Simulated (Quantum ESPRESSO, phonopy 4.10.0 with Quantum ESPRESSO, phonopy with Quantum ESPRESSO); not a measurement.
# WS2, 1 layer: phonons by finite displacements, part 2 of 2

How does WS2, 1 layer vibrate?

Quantum ESPRESSO 7.5; DFT PBEsol+D3(BJ), plane waves, GBRV ultrasoft pseudopotentials (first level; the others are named where they enter).

So far. Step 4 (Force constants by phonopy, Quantum ESPRESSO …): The lowest mode on the 3×3×1 mesh, acoustic ones at Γ apart, lies at 110 cm⁻¹.

**7. From forces to phonons, Quantum ESPRESSO PBEsol+D2 (own cell)**

Level of this step: DFT PBEsol+D2, plane waves, GBRV ultrasoft pseudopotentials (phonopy 4.10.0 with Quantum ESPRESSO).

phonons.py

```python
import numpy as np
import phonopy

ph = phonopy.load('phonopy_disp.yaml', produce_fc=False, is_nac=False)
f = np.load('forces.npy')
ph.forces = f - f.mean(axis=1, keepdims=True)
ph.produce_force_constants()
ph.symmetrize_force_constants()
ph.run_mesh([3, 3, 1], is_gamma_center=True)
for q, w, x in zip(ph.mesh.qpoints, ph.mesh.weights, ph.mesh.frequencies):
    print('q', np.round(q, 4), 'weight', w, 'THz', np.round(x, 3))
ph.run_mesh([15, 15, 1], is_gamma_center=True)
ph.run_thermal_properties(temperatures=[100, 300], cutoff_frequency=0.05)
for t, F, S, C in zip(*ph.thermal_properties.thermal_properties):
    print(f'T {t:.0f} K  F {F:.3f} kJ/mol  S {S:.3f} J/K/mol  Cv {C:.3f} J/K/mol')
```

Launch:

```
$ python phonons.py
```

The program printed:

```text
q [0. 0. 0.] weight 1 THz [-0.    -0.     0.     8.872  8.872 10.706 10.706 12.516 13.223]
q [0.3333 0.     0.    ] weight 6 THz [ 3.192  3.287  4.63   9.454 10.364 10.423 10.755 11.345 12.252]
q [0.3333 0.3333 0.    ] weight 2 THz [ 3.909  4.305  5.207 10.144 10.461 10.541 10.735 10.833 11.798]
T 100 K  F 14.347 kJ/mol  S 18.105 J/K/mol  Cv 27.225 J/K/mol
T 300 K  F 5.322 kJ/mol  S 69.550 J/K/mol  Cv 63.264 J/K/mol
```

Worked out from the results:

| Property | Result |
| --- | --- |
| mean frequency | 279.1 cm⁻¹ |
| highest optical zone-centre mode (no LO-TO term) | 441.1 cm⁻¹ |
| lowest optical zone-centre mode | 295.9 cm⁻¹ |
| lowest mode on the q mesh (acoustic ones at the zone centre apart) | 106.5 cm⁻¹ |
| zero-point energy per atom | 51.9 meV |
| heat capacity at 300 K | 21.12 J/(mol atoms K) |
| vibrational entropy at 300 K | 23.34 J/(mol atoms K) |

No LO-TO term; unit eigenvectors of the mass-weighted matrix. The modes at Γ (shares of kinetic energy by element, %):

| mode | frequency (cm⁻¹) | W % | S % |
| --- | --- | --- | --- |
| 1 | 0.0 | 74 | 26 |
| 2 | 0.0 | 74 | 26 |
| 3 | 0.0 | 74 | 26 |
| 4 | 295.9 | 0 | 100 |
| 5 | 295.9 | 0 | 100 |
| 6 | 357.1 | 26 | 74 |
| 7 | 357.1 | 26 | 74 |
| 8 | 417.5 | 0 | 100 |
| 9 | 441.1 | 26 | 74 |

Frequencies (cm⁻¹) at each irreducible wavevector; negative means imaginary. Frequencies by wavevector:

| q (fractions) | star | mode 1 | mode 2 | mode 3 | mode 4 | mode 5 | mode 6 | mode 7 | mode 8 | mode 9 |
| --- | --- | --- | --- | --- | --- | --- | --- | --- | --- | --- |
| 0 0 0 | 1 | 0 | 0 | 0 | 295.9 | 295.9 | 357.1 | 357.1 | 417.5 | 441.1 |
| 0.3333 0 0 | 6 | 106.5 | 109.6 | 154.4 | 315.4 | 345.7 | 347.7 | 358.7 | 378.4 | 408.7 |
| 0.3333 0.3333 0 | 2 | 130.4 | 143.6 | 173.7 | 338.4 | 348.9 | 351.6 | 358.1 | 361.3 | 393.5 |

Phonopy, no LO-TO term. Phonon branches along the path, in cm⁻¹:

| point | branch 1 | branch 2 | branch 3 | branch 4 | branch 5 | branch 6 | branch 7 | branch 8 | branch 9 |
| --- | --- | --- | --- | --- | --- | --- | --- | --- | --- |
| Γ | 0 | 0 | 0 | 296 | 296 | 357 | 357 | 418 | 441 |
| M | 127 | 138 | 165 | 323 | 341 | 345 | 366 | 370 | 403 |
| K | 130 | 144 | 174 | 338 | 349 | 352 | 358 | 361 | 394 |
| Γ | 0 | 0 | 0 | 296 | 296 | 357 | 357 | 418 | 441 |

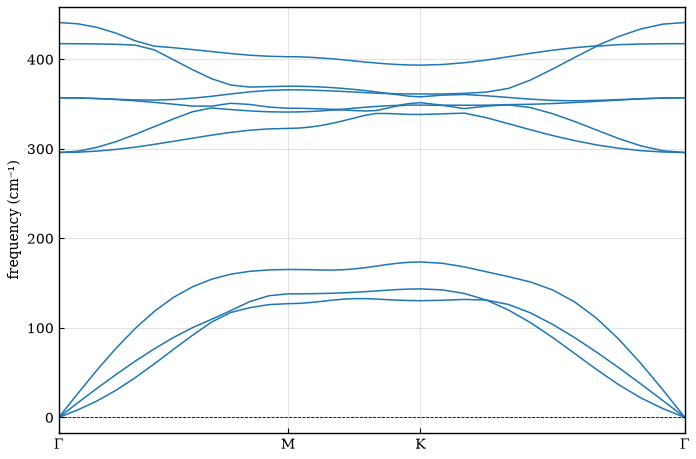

Phonon branches along the path.

The phonon density of states has structure finer than the step of the table below, so its rows give means over 50 cm⁻¹, whole bins alone (the curve runs from -10 to 464 cm⁻¹). Peaks (cm⁻¹: height): S 348.0: 0.130, 404.6: 0.0471; W 130.2: 0.0523, 163.0: 0.0357, 348.0: 0.0163.

Phonopy on the run's constants, 21x21x1 mesh, Gaussian sigma 3.4 cm-1. Phonon density of states against wavenumber; means over each step; values in 1/cm⁻¹/cell:

| wavenumber (cm⁻¹) | S | W |
| --- | --- | --- |
| 50 | 0.00191 | 0.00525 |
| 100 | 0.00461 | 0.0149 |
| 150 | 0.00536 | 0.0265 |
| 200 | 4.2e-5 | 1.9e-4 |
| 250 | 0 | 0 |
| 300 | 0.0158 | 1.3e-4 |
| 350 | 0.0666 | 0.00838 |
| 400 | 0.0241 | 0.00334 |

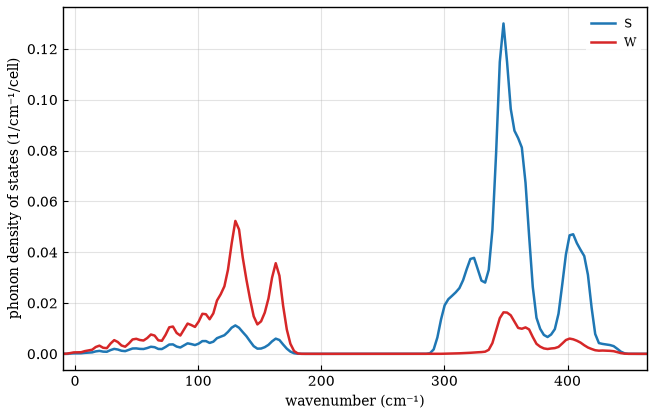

Phonon density of states, plotted against wavenumber.

Harmonic thermodynamic functions per atom, summed by phonopy over a mesh off the zone centre; melting is ignored. Thermodynamic functions:

| T (K) | F_vib (meV/atom) | S (J/mol-atom/K) | C_V (J/mol-atom/K) |
| --- | --- | --- | --- |
| 0 | 51.9 | 0 | 0 |
| 50 | 51.55 | 1.982 | 3.63 |
| 100 | 49.48 | 6.154 | 9.112 |
| 200 | 38.25 | 15.44 | 17.6 |
| 300 | 18 | 23.34 | 21.12 |
| 400 | -9.58 | 29.66 | 22.66 |
| 500 | -43.07 | 34.81 | 23.44 |
| 600 | -81.45 | 39.12 | 23.89 |
| 700 | -124 | 42.83 | 24.16 |
| 800 | -170.1 | 46.07 | 24.34 |
| 900 | -219.3 | 48.94 | 24.46 |
| 1000 | -271.4 | 51.52 | 24.55 |

The highest optical mode at Γ goes from 442.9 cm⁻¹ in the first level to 441.1 cm⁻¹, in a cell 1.1 % larger.

**8. The two compared: Quantum ESPRESSO PBEsol+D3(BJ) GBRV ultrasoft 40 (own cell) and Quantum ESPRESSO PBEsol+D2 GBRV ultrasoft 40 (own cell)**

Modes are matched by rank at each shared wavevector, so modes of unlike symmetry can be paired where their order differs.

Worked out from the results:

| Item | Value |
| --- | --- |
| root-mean-square difference | 6.45 cm⁻¹ |
| largest difference | 15.42 cm⁻¹ |
| root-mean-square difference on the path | 6.5 cm⁻¹ |
| largest difference on the path | 15.6 cm⁻¹ |

The 12 of 24 modes that differ most. Frequencies side by side:

| q (reciprocal lattice) | mode | Quantum ESPRESSO PBEsol+D3(BJ) GBRV ultrasoft 40 (own cell) (cm⁻¹) | Quantum ESPRESSO PBEsol+D2 GBRV ultrasoft 40 (own cell) (cm⁻¹) |
| --- | --- | --- | --- |
| 0.3333 0 0 | 2 | 118.4 | 109.6 |
| 0.3333 0 0 | 3 | 168.1 | 154.4 |
| 0.3333 0 0 | 5 | 350.1 | 345.7 |
| 0.3333 0 0 | 6 | 352.9 | 347.7 |
| 0.3333 0 0 | 7 | 363.5 | 358.7 |
| 0.3333 0.3333 0 | 1 | 145.8 | 130.4 |
| 0.3333 0.3333 0 | 2 | 149.1 | 143.6 |
| 0.3333 0.3333 0 | 3 | 186.4 | 173.7 |
| 0.3333 0.3333 0 | 5 | 354.2 | 348.9 |
| 0.3333 0.3333 0 | 6 | 357.1 | 351.6 |
| 0.3333 0.3333 0 | 7 | 363.6 | 358.1 |
| 0.3333 0.3333 0 | 8 | 367.9 | 361.3 |

Lines: Quantum ESPRESSO PBEsol+D3(BJ) GBRV ultrasoft 40 (own cell). The phonon branches at the labelled points (cm⁻¹):

| point | branch 1 | branch 2 | branch 3 | branch 4 | branch 5 | branch 6 | branch 7 | branch 8 | branch 9 |
| --- | --- | --- | --- | --- | --- | --- | --- | --- | --- |
| Γ | 0 | 0 | 0 | 298 | 298 | 359 | 359 | 419 | 443 |
| M | 136 | 143 | 181 | 327 | 346 | 350 | 372 | 375 | 406 |
| K | 146 | 149 | 186 | 343 | 354 | 357 | 364 | 368 | 396 |
| Γ | 0 | 0 | 0 | 298 | 298 | 359 | 359 | 419 | 443 |

The same for Quantum ESPRESSO PBEsol+D2 GBRV ultrasoft 40 (own cell):

| point | branch 1 | branch 2 | branch 3 | branch 4 | branch 5 | branch 6 | branch 7 | branch 8 | branch 9 |
| --- | --- | --- | --- | --- | --- | --- | --- | --- | --- |
| Γ | 0 | 0 | 0 | 296 | 296 | 357 | 357 | 418 | 441 |
| M | 127 | 138 | 165 | 323 | 341 | 345 | 366 | 370 | 403 |
| K | 130 | 144 | 174 | 338 | 349 | 352 | 358 | 361 | 394 |
| Γ | 0 | 0 | 0 | 296 | 296 | 357 | 357 | 418 | 441 |

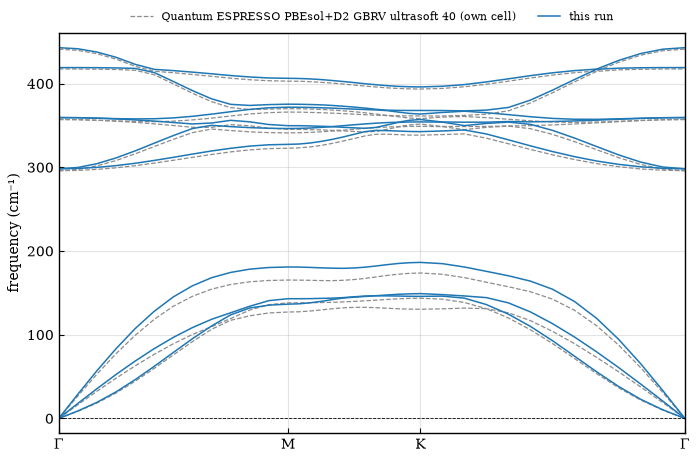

Phonon branches along the path; dashed: Quantum ESPRESSO PBEsol+D2 GBRV ultrasoft 40 (own cell).

Differences on the mesh leave out the acoustic modes at Γ and count each listed wavevector once.

The largest difference on the solved modes is 15.4 cm⁻¹, 3.5 % of the first level's highest frequency, between 146 and 130 cm⁻¹ as paired by rank.

**9. All levels side by side**

Results and cost are set side by side.

No LO-TO term in any row. Ladder, by row:

| level | volume (Å³/atom) | highest (cm⁻¹) | mean (cm⁻¹) | softest on the mesh (cm⁻¹) | zero-point energy (eV/cell) | CPU time (s) | supercell |
| --- | --- | --- | --- | --- | --- | --- | --- |
| Quantum ESPRESSO PBEsol+D3(BJ) GBRV ultrasoft 40 (own cell) | 51.14 | 442.9 | 284.8 | 110.4 | 0.1588 | 12462 | 3x3x1 |
| Quantum ESPRESSO PBEsol+D2 GBRV ultrasoft 40 (own cell) | 51.68 | 441.1 | 279.1 | 106.5 | 0.1557 | 12832 | 3x3x1 |

The highest mode spans 441.1 to 442.9 cm⁻¹ over the rows.

**10. Outcome**

```
space group after relaxation                                                     : P-6m2
highest optical zone-centre mode (no LO-TO term) (first level)                   : 442.9 cm⁻¹
lowest mode on the q mesh (acoustic ones at the zone centre apart) (first level) : 110.4 cm⁻¹
zero-point energy per atom (first level)                                         : 52.9 meV
heat capacity at 300 K (first level)                                             : 21.0 J/(mol atoms K)
highest frequency, Quantum ESPRESSO PBEsol+D3(BJ) GBRV ultrasoft 40 (own cell)   : 442.9 cm⁻¹
highest frequency, Quantum ESPRESSO PBEsol+D2 GBRV ultrasoft 40 (own cell)       : 441.1 cm⁻¹
```

What this shows: Each in its own relaxed cell, Quantum ESPRESSO PBEsol+D2 GBRV ultrasoft 40 misses Quantum ESPRESSO PBEsol+D3(BJ) GBRV ultrasoft 40 by 1.5 % of its highest frequency (root mean square). With Quantum ESPRESSO PBEsol+D3(BJ), WS2 is stable on the wavevectors solved, and its spectrum reaches 443 cm⁻¹. Where modes are paired by rank, a crossing of modes can hide larger changes than these shares show. These are harmonic frequencies at zero temperature: anharmonic shifts and linewidths and thermal expansion are left out. Spin-orbit coupling is left out, which can matter for the heavy elements here. The sheet is repeated along c with vacuum between and no cut of the Coulomb interaction; the bending branch near Γ is rough. The cell holds a single layer. Volumes include the vacuum, so their changes are changes of area.

Measured cost of this study's runs, whether or not they are used above (Quantum ESPRESSO, WS2), all on 8 threads of Arm Neoverse V1, shared host:

| run | level | atoms | k-mesh | supercell | wall time |
| --- | --- | --- | --- | --- | --- |
| relax cell and atoms | PBEsol+D3(BJ) | 3 | 9×9×1 | – | 97 s |
| forces on displaced supercells | PBEsol+D3(BJ) | 3 in the unit cell | 3×3×1 | 3×3×1 | 24 min |
| forces on displaced supercells | PBEsol+D2 | 3 in the unit cell | 3×3×1 | 3×3×1 | 25 min |

[Host names and launcher messages were left out of these logs when they were recorded.]

[Logs are printed without paths, hosts, clocks, repeated set-up lines and the standing remarks that a program may print on its own settings, such as how far it seeks lower states.]

[Hosts, paths, dates, database ids (printed as entryN), source tags and the programs' standing remarks are cut or masked in the printed files.]
